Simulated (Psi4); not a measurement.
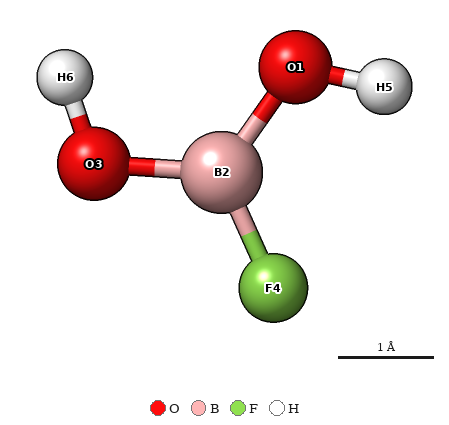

*The structure as given in the input (ball-and-stick view, seen on its broad side; atoms are numbered from 1 in the order of the input).*

## BH₂O₂F: excited-state calculation

The run: excited-state calculation of BH₂O₂F, SMILES OB(O)F. Method and program: TDHF/def2-SVP, RHF (Psi4 1.11).

The geometry comes from this level: PBE0-D4/def2-TZVP.

**Output**
```
Psi4 1.11 release

   => Loading Basis Set <=

    Name: DEF2-SVP
    Role: ORBITAL
    Keyword: BASIS

         ---------------------------------------------------------
                                   SCF
                              RHF Reference
                        1 Threads,   1525 MiB Core
         ---------------------------------------------------------

  ==> Geometry <==

    Molecular point group: c1
    Full point group: C1

    Geometry (in Bohr), charge = 0, multiplicity = 1:

       Center              X                  Y                   Z               Mass
    ------------   -----------------  -----------------  -----------------  -----------------
         O           -0.818678633193     2.459173516792    -0.147533435912    15.994914619570
         B            0.038690106807     0.043158666792     0.045029654088    11.009305360000
         O            1.953360616807    -0.576104583208     1.618415624088    15.994914619570
         F           -0.999336453193    -1.795733833208    -1.328234325912    18.998403162730
         H           -2.181927063193     2.638886466792    -1.330313025912     1.007825032230
         H            2.589442426807     0.855173976792     2.532854094088     1.007825032230

  Running in c1 symmetry.

  Rotational constants: A =      0.34146  B =      0.33240  C =      0.16844 [cm^-1]
  Rotational constants: A =  10236.73118  B =   9965.16451  C =   5049.56128 [MHz]
  Nuclear repulsion =  114.498553128805099

  Charge       = 0
  Multiplicity = 1
  Electrons    = 32
  Nalpha       = 16
  Nbeta        = 16

  ==> Algorithm <==

  SCF Algorithm Type is PK.
  DIIS enabled.
  MOM disabled.
  Fractional occupation disabled.
  Guess Type is SAD.
  Energy threshold   = 1.00e-06
  Density threshold  = 1.00e-06
  Integral threshold = 1.00e-12

  ==> Primary Basis <==

  Basis Set: DEF2-SVP
    Blend: DEF2-SVP
    Number of shells: 30
    Number of basis functions: 66
    Number of Cartesian functions: 70
    Spherical Harmonics?: true
    Max angular momentum: 2

  ==> Integral Setup <==

  Using in-core PK algorithm.
   Calculation information:
      Number of atoms:                   6
      Number of AO shells:              30
      Number of primitives:             58
      Number of atomic orbitals:        70
      Number of basis functions:        66

      Integral cutoff                 1.00e-12
      Number of threads:                 1

  Performing in-core PK
  Using 4890732 doubles for integral storage.
  We computed 105386 shell quartets total.
  Whereas there are 108345 unique shell quartets.

  ==> DiskJK: Disk-Based J/K Matrices <==

    J tasked:                  Yes
    K tasked:                  Yes
    wK tasked:                  No
    Memory [MiB]:             1144
    Schwarz Cutoff:          1E-12

  Minimum eigenvalue in the overlap matrix is 1.7210813917E-02.
  Reciprocal condition number of the overlap matrix is 3.9254498350E-03.
    Using symmetric orthogonalization.

  ==> Pre-Iterations <==

  SCF Guess: Superposition of Atomic Densities via on-the-fly atomic UHF (no occupation information).

   -------------------------
    Irrep   Nso     Nmo
   -------------------------
     A         66      66
   -------------------------
    Total      66      66
   -------------------------

  ==> Iterations <==

                        Total Energy        Delta E     RMS |[F,P]|

   @RHF iter SAD:  -273.90211582261111   -2.73902e+02   0.00000e+00
   @RHF iter   1:  -274.85214660392609   -9.50031e-01   8.77173e-03 ADIIS/DIIS
   @RHF iter   2:  -274.94709533282753   -9.49487e-02   4.89769e-03 ADIIS/DIIS
   @RHF iter   3:  -274.98201849523582   -3.49232e-02   4.82875e-04 ADIIS/DIIS
   @RHF iter   4:  -274.98270547528875   -6.86980e-04   1.03432e-04 ADIIS/DIIS
   @RHF iter   5:  -274.98273698177354   -3.15065e-05   3.58293e-05 DIIS
   @RHF iter   6:  -274.98274027342717   -3.29165e-06   1.14650e-05 DIIS
   @RHF iter   7:  -274.98274071344531   -4.40018e-07   2.22751e-06 DIIS
   @RHF iter   8:  -274.98274073816208   -2.47168e-08   5.77985e-07 DIIS
  Energy and wave function converged.

  ==> Post-Iterations <==

    Orbital Energies [Eh]
    ---------------------

    Doubly Occupied:

       1A    -26.285443     2A    -20.580432     3A    -20.571308
       4A     -7.708907     5A     -1.584788     6A     -1.379138
       7A     -1.345813     8A     -0.801106     9A     -0.767552
      10A     -0.739496    11A     -0.684009    12A     -0.653752
      13A     -0.582888    14A     -0.574893    15A     -0.570989
      16A     -0.519247

    Virtual:

      17A      0.165710    18A      0.206804    19A      0.226779
      20A      0.263510    21A      0.352717    22A      0.377533
      23A      0.451273    24A      0.638376    25A      0.670171
      26A      0.740189    27A      0.872525    28A      0.901314
      29A      1.151612    30A      1.169219    31A      1.217339
      32A      1.284313    33A      1.289335    34A      1.317003
      35A      1.326786    36A      1.357736    37A      1.421753
      38A      1.523948    39A      1.544965    40A      1.601261
      41A      1.669054    42A      1.716216    43A      1.729410
      44A      1.751067    45A      1.816098    46A      1.891091
      47A      1.898907    48A      2.132375    49A      2.253105
      50A      2.567096    51A      2.577957    52A      3.133631
      53A      3.215305    54A      3.255203    55A      3.324375
      56A      3.352654    57A      3.449642    58A      3.499354
      59A      3.548061    60A      3.655363    61A      3.762486
      62A      3.810927    63A      3.913506    64A      4.080569
      65A      4.230799    66A      4.300465

    Final Occupation by Irrep:
              A
    DOCC [    16 ]
    NA   [    16 ]
    NB   [    16 ]

  @RHF Final Energy:  -274.98274073816208

   => Energetics <=

    Nuclear Repulsion Energy =            114.4985531288050993
    One-Electron Energy =                -608.2630560643856370
    Two-Electron Energy =                 218.7817621974184590
    Total Energy =                       -274.9827407381620787

Computation Completed

Properties will be evaluated at   0.000000,   0.000000,   0.000000 [a0]

Properties computed using the SCF density matrix

 Multipole Moments:

 ------------------------------------------------------------------------------------
     Multipole            Electronic (a.u.)      Nuclear  (a.u.)        Total (a.u.)
 ------------------------------------------------------------------------------------

 L = 1.  Multiply by 2.5417464519 to convert [e a0] to [Debye]
 Dipole X            :         -0.8819562            0.6843937           -0.1975625
 Dipole Y            :         -1.8058334            2.6128007            0.8069674
 Dipole Z            :         -1.2252819            1.2406379            0.0153560
 Magnitude           :                                                    0.8309411

 ------------------------------------------------------------------------------------

	total time  =          1 seconds =       0.02 minutes

******************************************************************************************
**********                               WARNING                                **********
**********       The names of excited state variables changed between 1.5       **********
**********     and 1.6. For a quick solution, remove the symmetry specifier     **********
**********   from the variable name. For full details, see 'Notes on Psivars'   **********
**********                        in the documentation.                         **********
******************************************************************************************

         ---------------------------------------------------------
                         TDSCF excitation energies
         ---------------------------------------------------------

  ==> Options <==

     Residual threshold  : 1.0000e-04
     Initial guess       : denominators
     Reference           : RHF
     Solver type         : RPA (Hamiltonian)

  ==> Requested Excitations <==

      1 singlet states with A symmetry

  ==> Seeking the lowest 1 singlet states with A symmetry

                        Generalized Hamiltonian Solver

  ==> Options <==

    Max number of iterations        = 60
    Eigenvector tolerance           = 1.0000e-04
    Max number of expansion vectors = 200

  => Iterations <=
                              Max[D[value]]     Max[|R|]   # vectors
  HamiltonianSolver iter   1:   4.32039e-01  2.31675e-01      4
  HamiltonianSolver iter   2:   3.27440e-02  8.60151e-02      6
  HamiltonianSolver iter   3:   5.23321e-03  7.99653e-02      8
  HamiltonianSolver iter   4:   2.36862e-03  3.50993e-02     10
  HamiltonianSolver iter   5:   4.39190e-04  1.48308e-02     12
  HamiltonianSolver iter   6:   6.42794e-05  5.98998e-03     14
  HamiltonianSolver iter   7:   6.90204e-06  2.55810e-03     16
  HamiltonianSolver iter   8:   1.34661e-06  9.50851e-04     18
  HamiltonianSolver iter   9:   1.74078e-07  3.42519e-04     20
  HamiltonianSolver iter  10:   1.76261e-08  1.39305e-04     22
  HamiltonianSolver iter  11:   2.18240e-09  4.21652e-05     24      Converged

******************************************************************************************
**********                               WARNING                                **********
**********  Length-gauge rotatory strengths are **NOT** gauge-origin invariant  **********
******************************************************************************************

                                    Excitation Energy         Total Energy        Oscillator Strength             Rotatory Strength
     #   Sym: GS->ES (Trans)        au              eV              au          au (length)    au (velocity)    au (length)    au (velocity)
    ---- -------------------- --------------- --------------- --------------- --------------- --------------- --------------- ---------------
     1        A->A (1 A)       0.39118         10.64459       -274.59156       0.0000          0.0000         -0.0000         -0.0000

Contributing excitations and de-excitations
Only contributions with abs(coeff) > 1.00e-01 will be printed:

Excited State    1 (1 A):   0.39118 au   116.48 nm f = 0.0000
  Sums of squares: Xssq =  1.001081e+00; Yssq =  1.080676e-03; Xssq - Yssq =  1.000000e+00
     15a  ->  17a     0.100458 ( 1.009%)
     15a  ->  18a     0.406396 (16.516%)
     16a  ->  17a     0.868069 (75.354%)
     16a  ->  18a    -0.147861 ( 2.186%)
     16a  ->  20a    -0.107885 ( 1.164%)

******************************************************************************************
**********                               WARNING                                **********
**********       The names of excited state variables changed between 1.5       **********
**********     and 1.6. For a quick solution, remove the symmetry specifier     **********
**********   from the variable name. For full details, see 'Notes on Psivars'   **********
**********                        in the documentation.                         **********
******************************************************************************************

    Psi4 run time: 0:00:02.36
```

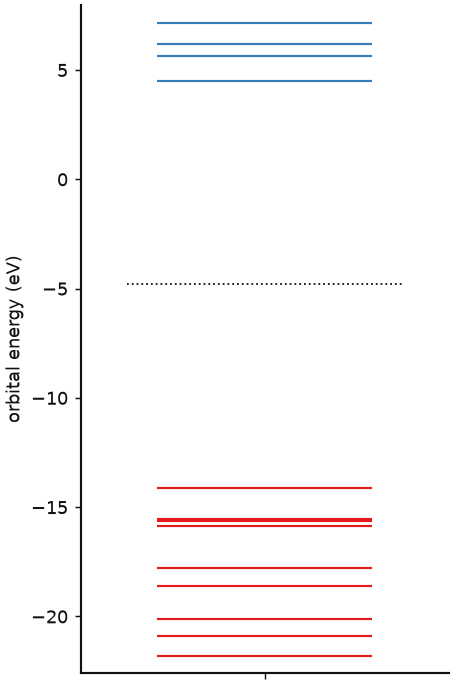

*Orbital energies near the frontier; the dotted line parts filled from empty levels, and levels within 0.02 eV of each other stand side by side.*

Highest filled −14.13 eV, lowest empty 4.51 eV, 18.64 eV apart.

This output came from the following input.

**Input (calc.inp)**
```python
memory 1600 mb

molecule system {
  0 1
  O     -0.90234422     1.83492407    -0.39381892
  B     -0.04497548    -0.58109078    -0.20125583
  O      1.86969503    -1.20035403     1.37213014
  F     -1.08300204    -2.41998328    -1.57451981
  H     -2.26559265     2.01463702    -1.57659851
  H      2.50577684     0.23092453     2.28656861
  units bohr
  symmetry c1
}

set {
  basis     def2-SVP
  reference rhf
  puream    true
  scf_type  pk
  save_jk   true
}

from psi4.driver.procrouting.response.scf_response import tdscf_excitations
result, w = energy("scf", return_wfn=True)
states = tdscf_excitations(w, states=1, tda=False)
```

Command:
```bash
psi4 -n 1 calc.inp calc.out
```

**Summary**

| quantity | value |
| --- | --- |
| outcome | converged |
| total energy | −274.982741 hartree |
| basis functions | 66 |
| HOMO | −14.13 eV |
| LUMO | 4.51 eV |
| dipole moment | 2.11 D |
| lowest excitation | 10.64 eV |
| hardware | 1 thread of AMD EPYC (Zen 3), 24 GiB of memory available, shared host |
| wall time | 3.9 s |
| peak memory | 0.22 GiB |
